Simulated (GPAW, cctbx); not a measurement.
# How the k-point mesh changes the density of LiPb

LiPb, cubic, space group Pm3̄m (No. 221), with a = 3.560 Å. Three structure factors of the conventional cell, by PBE in GPAW, with meshes from 2 × 2 × 2 to 7 × 7 × 7 at a cutoff of 550 eV. The cell and the atoms were relaxed with PBE first.

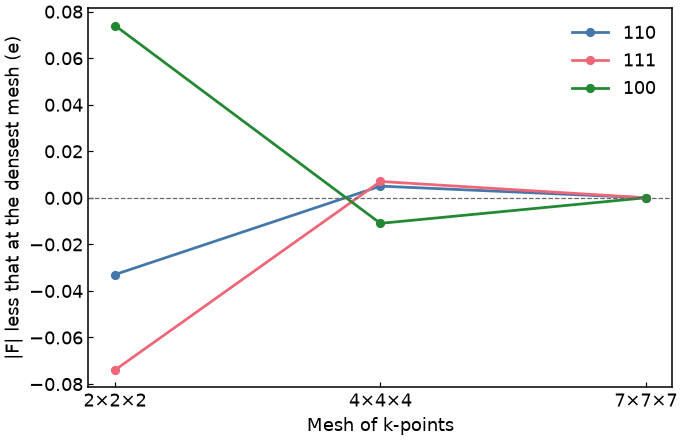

At 2 × 2 × 2 the worst of the three is off by 0.074 e from the last run. At 4 × 4 × 4, the last step before it, the difference is 0.011 e at most. Bonding changes these structure factors by 0.08, 0.04 and 0.04 e, against which the error of the coarsest run isn't small.

Values given without a source come from calculations.

Measured cost of the runs behind these results (LiPb), on shared hosts:

| program | run | level | atoms | k-mesh | cutoff | hardware | runs | wall time |
| --- | --- | --- | --- | --- | --- | --- | --- | --- |
| GPAW | SCF and density | PBE | 2 | 7×7×7 | 550 eV | 4 MPI ranks of Arm Neoverse N1 | 1 | 7 s |
| cctbx | structure factors | – | – | – | – | 1 thread of Arm Neoverse N1 | 3 | 0.41 to 0.89 s each |
| GPAW | SCF and density | PBE | 2 | 2×2×2 | 550 eV | 4 MPI ranks of Arm Neoverse N1 | 1 | 6.2 s |
| GPAW | SCF and density | PBE | 2 | 4×4×4 | 550 eV | 4 MPI ranks of Arm Neoverse N1 | 1 | 7 s |

Each time is that of one step. Some steps read the files of earlier runs, which need not all be listed here.
